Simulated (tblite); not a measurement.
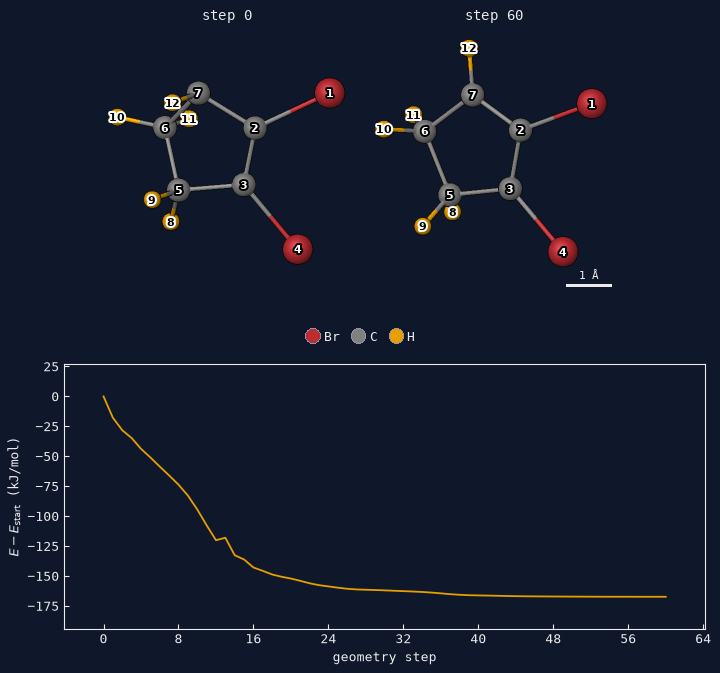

First and last geometry of a relaxation of C5H5Br2 (multiplicity 2), with the history of the run. A ball-and-stick model, seen at a tilt.

Level of theory: GFN2-xTB geometry optimisation, gas phase (tblite). 

> Read the history and describe the run.

It converged. After 60 geometry steps the energy has fallen by 167.3 kJ/mol. The largest move after the best rigid fit is that of H12, 1.69 Å. Largest moves by element: H 1.69 Å, Br 0.51 Å, C 0.32 Å. Among the contacts that change: Br1–Br4 3.725 → 3.529 Å, C2–C7 1.498 → 1.369 Å, C7–H12 1.134 → 1.072 Å, C2–C3 1.345 → 1.388 Å. Bond angles that change, for instance: C6–C7–H12 103.7° → 123.9°, C2–C7–H12 109.7° → 126.1°, C2–C7–C6 99.1° → 110.0°.

```json
{"step": "0", "E − E(0), kJ/mol": "0.00"}
{"step": "1", "E − E(0), kJ/mol": "-17.83"}
{"step": "2", "E − E(0), kJ/mol": "-28.23"}
{"step": "3", "E − E(0), kJ/mol": "-34.74"}
{"step": "4", "E − E(0), kJ/mol": "-43.76"}
{"step": "5", "E − E(0), kJ/mol": "-50.97"}
{"step": "6", "E − E(0), kJ/mol": "-58.58"}
{"step": "7", "E − E(0), kJ/mol": "-65.98"}
{"step": "8", "E − E(0), kJ/mol": "-73.67"}
{"step": "9", "E − E(0), kJ/mol": "-82.74"}
{"step": "10", "E − E(0), kJ/mol": "-94.33"}
{"step": "13", "E − E(0), kJ/mol": "-118.01"}
{"step": "15", "E − E(0), kJ/mol": "-136.16"}
{"step": "18", "E − E(0), kJ/mol": "-148.68"}
{"step": "21", "E − E(0), kJ/mol": "-153.98"}
{"step": "23", "E − E(0), kJ/mol": "-157.59"}
{"step": "26", "E − E(0), kJ/mol": "-160.59"}
{"step": "28", "E − E(0), kJ/mol": "-161.42"}
{"step": "31", "E − E(0), kJ/mol": "-162.26"}
{"step": "34", "E − E(0), kJ/mol": "-163.26"}
{"step": "36", "E − E(0), kJ/mol": "-164.43"}
{"step": "39", "E − E(0), kJ/mol": "-165.97"}
{"step": "42", "E − E(0), kJ/mol": "-166.44"}
{"step": "44", "E − E(0), kJ/mol": "-166.78"}
{"step": "47", "E − E(0), kJ/mol": "-167.01"}
{"step": "49", "E − E(0), kJ/mol": "-167.10"}
{"step": "52", "E − E(0), kJ/mol": "-167.21"}
{"step": "55", "E − E(0), kJ/mol": "-167.26"}
{"step": "57", "E − E(0), kJ/mol": "-167.27"}
{"step": "60", "E − E(0), kJ/mol": "-167.28"}
```

The GFN2-xTB geometry optimisation behind this (12 atoms in its input) took 0.33 s of wall time on one thread of Arm Neoverse V2, with a peak memory of 0.23 GiB. The host was shared with other jobs, which can slow a run.
